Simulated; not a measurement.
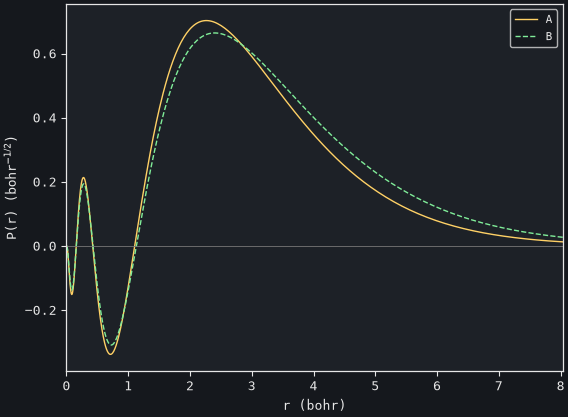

Two nuclei with the same 88 electrons, [Rn] 5f1 6d1, were computed: Th²⁺; Z = 90.6 with 88 electrons. Method: scalar-relativistic Kohn-Sham, PBE, spin-unpolarised, spherical densities, finite nucleus; computed with the in-house radial solver.

The plot shows P(r) = r R(r) of the 6d orbital in both runs (large components where relativistic).

### Assign A and B.

A is Z = 90.6 with 88 electrons (⟨r⟩ = 2.64 bohr, eigenvalue −19.3 eV); B is Th²⁺ (⟨r⟩ = 2.87 bohr, eigenvalue −13.7 eV). The larger nuclear charge pulls the orbital in.

Cost: two timed runs behind this took 0.14 s of wall time each, on one thread (processor not recorded).
